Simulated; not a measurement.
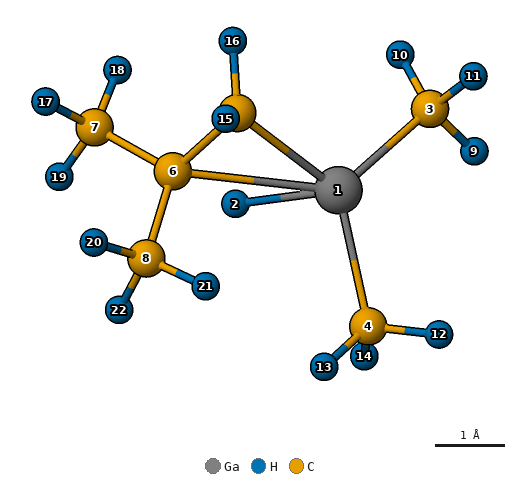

This is the input geometry for a constrained relaxation of C$_{6}$H$_{15}$Ga. The picture is a ball-and-stick view, seen at a tilt.

The reaction that was planned forms Ga1–C5, H2–C6 and breaks Ga1–H2 (atoms numbered from 1 in input order).

Computed with an electronic-structure code, RKS PBE0-D4/def2-SVP.

The input:
```yaml
crystal:
  periodic: [false, false, false]
  atoms:
    - {symbol: Ga, position_ang: [-1.041000, -0.631300, -0.204600]}
    - {symbol: H, position_ang: [0.637400, -0.603100, -0.379700]}
    - {symbol: C, position_ang: [-1.842100, -2.365900, 0.497200]}
    - {symbol: C, position_ang: [-1.478600, -0.086700, -2.121600]}
    - {symbol: C, position_ang: [-0.232200, 0.668800, 1.375500]}
    - {symbol: C, position_ang: [0.967700, 0.614600, 0.489100]}
    - {symbol: C, position_ang: [2.308500, 0.251400, 1.067600]}
    - {symbol: C, position_ang: [1.028400, 1.754000, -0.493300]}
    - {symbol: H, position_ang: [-2.147800, -2.995400, -0.344200]}
    - {symbol: H, position_ang: [-1.198400, -2.948000, 1.157200]}
    - {symbol: H, position_ang: [-2.745100, -2.106800, 1.060100]}
    - {symbol: H, position_ang: [-2.556200, -0.176000, -2.287800]}
    - {symbol: H, position_ang: [-1.171600, 0.913900, -2.430700]}
    - {symbol: H, position_ang: [-0.988300, -0.807000, -2.787600]}
    - {symbol: H, position_ang: [-0.538800, 1.688500, 1.594000]}
    - {symbol: H, position_ang: [-0.061500, 0.135800, 2.314900]}
    - {symbol: H, position_ang: [2.632400, 1.070200, 1.713800]}
    - {symbol: H, position_ang: [2.256400, -0.655100, 1.666600]}
    - {symbol: H, position_ang: [3.055600, 0.119000, 0.285600]}
    - {symbol: H, position_ang: [1.397700, 2.640700, 0.023500]}
    - {symbol: H, position_ang: [0.027200, 1.975600, -0.864100]}
    - {symbol: H, position_ang: [1.690200, 1.542700, -1.331400]}
basis:
  gaussian: {orbitals: def2-SVP}
hamiltonian: {xc: pbe0, dispersion: d4}
relax: {f_tol: 0.08, max_steps: 120, escape_saddle: false, constraints: [{distance: [0, 4]}, {distance: [1, 5]}, {distance: [0, 1]}]}
```

Question: Where does the constrained relaxation end?

Answer: The optimiser took 9 steps. H9 moves most after the best rigid fit: 1.09 Å. By element the largest moves are H 1.09 Å, C 0.69 Å, Ga 0.15 Å. Among the contacts that change: Ga1–C6 2.463 → 2.365 Å, Ga1–C3 2.035 → 1.971 Å, C5–C6 1.493 → 1.455 Å, C3–H10 1.090 → 1.100 Å. Among the angles between lasting bonds that change: Ga1–C6–C7 135.5° → 116.9°, C3–Ga1–C6 130.9° → 113.1°, C4–Ga1–C5 126.6° → 111.5°.

The structure at the end:

```xyz
22

Ga   -1.0124   -0.6424   -0.3537
H     0.6387   -0.4572   -0.6506
C    -1.1494   -2.3980    0.5326
C    -1.8788    0.1131   -1.9551
C    -0.4335    0.9319    1.0703
C     0.8258    0.6387    0.4032
C     1.8765   -0.0840    1.2127
C     1.3621    1.6896   -0.5398
H    -1.0905   -3.2201   -0.1965
H    -0.3451   -2.5349    1.2704
H    -2.1105   -2.4789    1.0636
H    -2.9599    0.2258   -1.7787
H    -1.4728    1.1066   -2.1965
H    -1.7415   -0.5384   -2.8312
H    -0.9071    1.8896    0.8347
H    -0.5346    0.6006    2.1081
H     2.3037    0.6287    1.9384
H     1.4415   -0.9170    1.7821
H     2.6904   -0.4724    0.5835
H     1.7519    2.5275    0.0626
H     0.5696    2.0873   -1.1889
H     2.1759    1.3041   -1.1710
```

The end point in the same view:

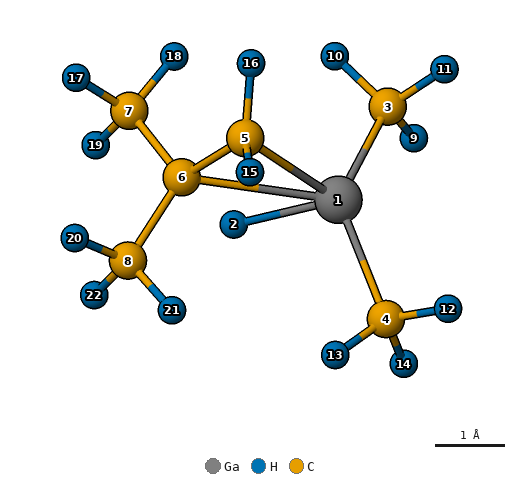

The PBE0-D4/def2-SVP run behind this (22 atoms in its input) took 69 s on one NVIDIA H100 GPU, with 4 threads (processor not recorded). The GPU was shared, and the program was a development build.
